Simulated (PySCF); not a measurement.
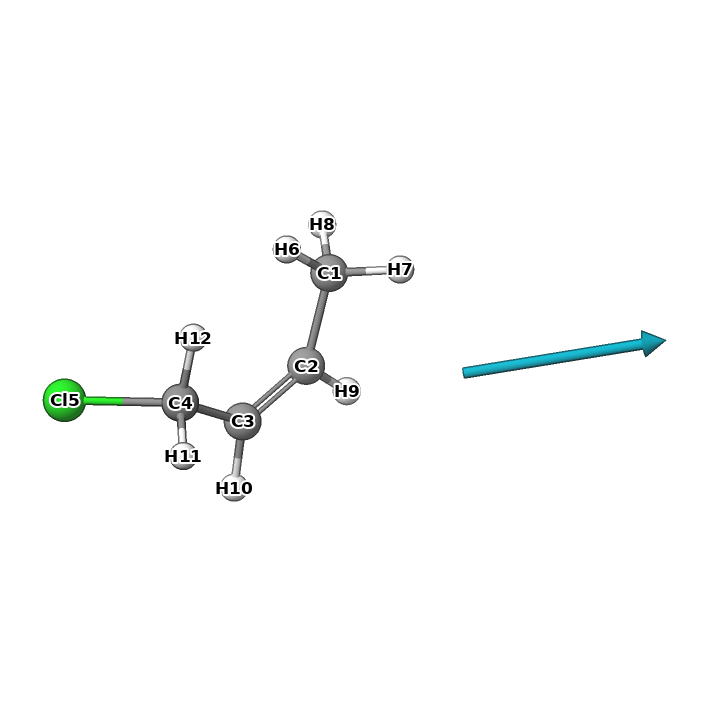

The arrow beside the molecule shows the direction of the dipole moment, from the negative to the positive end (its length means nothing). Computed geometry: PBE0-D3(BJ)/def2-SVP optimisation. No frequency run is at hand to confirm it as a minimum. Level of theory: PBE0/6-31+G*, gas phase (PySCF 2.14.0).

How large is the dipole moment?

Answer. 2.54 D; it points from the side of Cl5 to the side of H7 (the outermost atoms at the two ends).

Run time: the TDDFT PBE0/6-31+G* run behind this (12 atoms in its input) took 18 s on one thread (processor not recorded).
